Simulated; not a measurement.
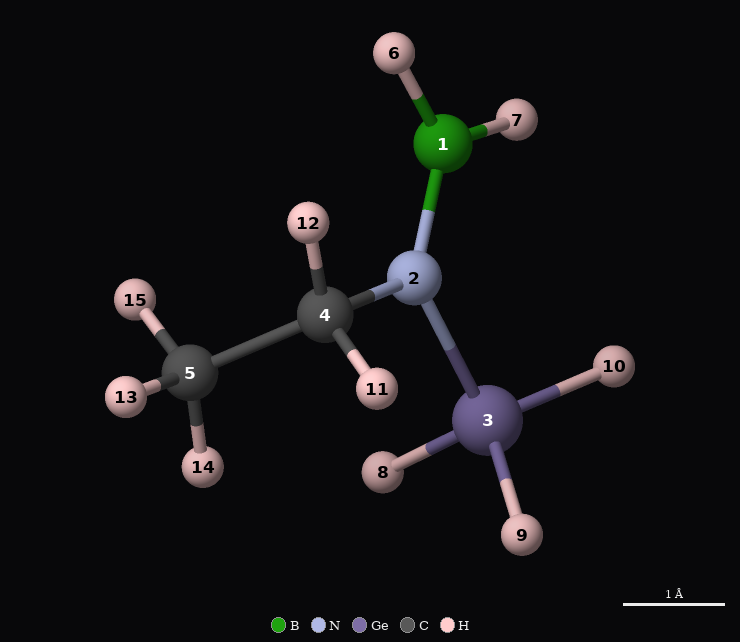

Numbered structure. The geometry was computed by an optimisation with PBE-D4/def2-SVP. No frequency run is at hand to confirm it as a minimum.

**Describe the coordination of atom 4.**

C4 has 4 neighbours (N2 at 1.47, C5 at 1.53, H11 at 1.11, H12 at 1.11 Å); the arrangement is tetrahedral.

**What is the geometry at Ge3?**

Ge3 has 4 neighbours (N2 at 1.89, H8 at 1.55, H9 at 1.55, H10 at 1.54 Å); the arrangement is tetrahedral.

**Describe the coordination of atom 2.**

N2 has 3 neighbours (B1 at 1.40, Ge3 at 1.89, C4 at 1.47 Å); the arrangement is trigonal planar.

**What is the geometry at C5?**

C5 has 4 neighbours (C4 at 1.53, H13 at 1.11, H14 at 1.11, H15 at 1.11 Å); the arrangement is tetrahedral.

**What is the dihedral angle Ge3–N2–C4–C5?**

69° in size, that is gauche.

Time and hardware: the run behind this (15 atoms in its input) needed 84 s (wall time) on 2 threads of AMD EPYC 7R13. The host was shared, and the program was a development build.
